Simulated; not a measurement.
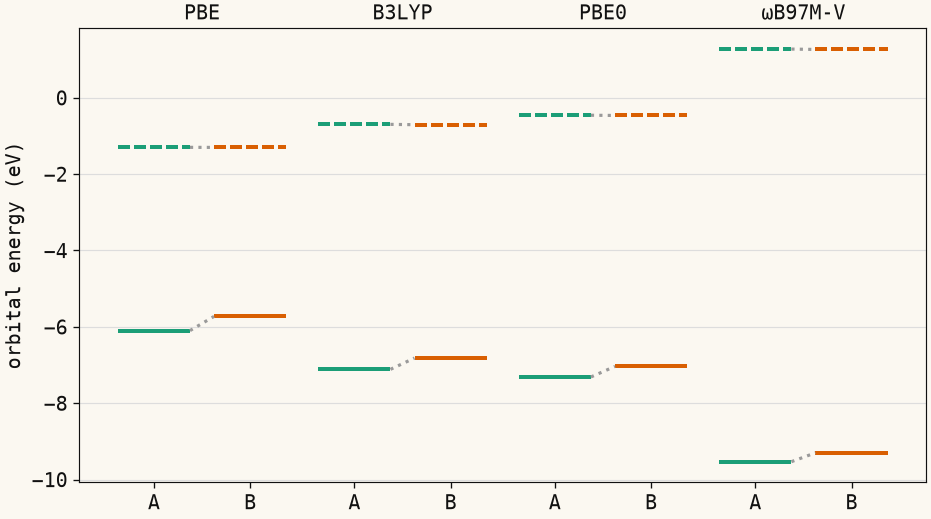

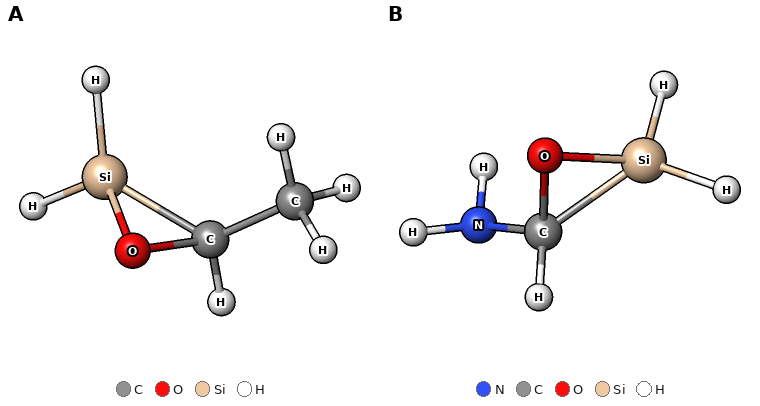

One change: A, C₂H₆OSi (SMILES C[C@H]1O[SiH2]1), becomes B, CH₅NOSi (SMILES N[C@@H]1O[SiH2]1). CH₃ on C is replaced by NH₂. HOMO (solid) and LUMO (dashed) computed in def2-TZVPP at PBE0-D4/def2-TZVP geometries, both minima by their frequencies, gas phase. Empty levels above zero depend strongly on the basis.

What does the change do to HOMO and LUMO?

PBE: the HOMO rises by 0.37 eV, the LUMO hardly moves, and the separation goes from 4.80 to 4.43 eV. B3LYP: the HOMO rises by 0.30 eV, the LUMO hardly moves, and the separation goes from 6.42 to 6.11 eV. PBE0: the HOMO rises by 0.28 eV, the LUMO hardly moves, and the separation goes from 6.86 to 6.57 eV. ωB97M-V: the HOMO rises by 0.23 eV, the LUMO hardly moves, and the separation goes from 10.81 to 10.57 eV.

Do the functionals agree on the effect?

They agree on the direction for both levels; the HOMO shift lies between 0.23 and 0.37 eV and the LUMO shift between −0.01 and 0.00 eV, while the separations themselves differ by up to 6.1 eV between functionals.
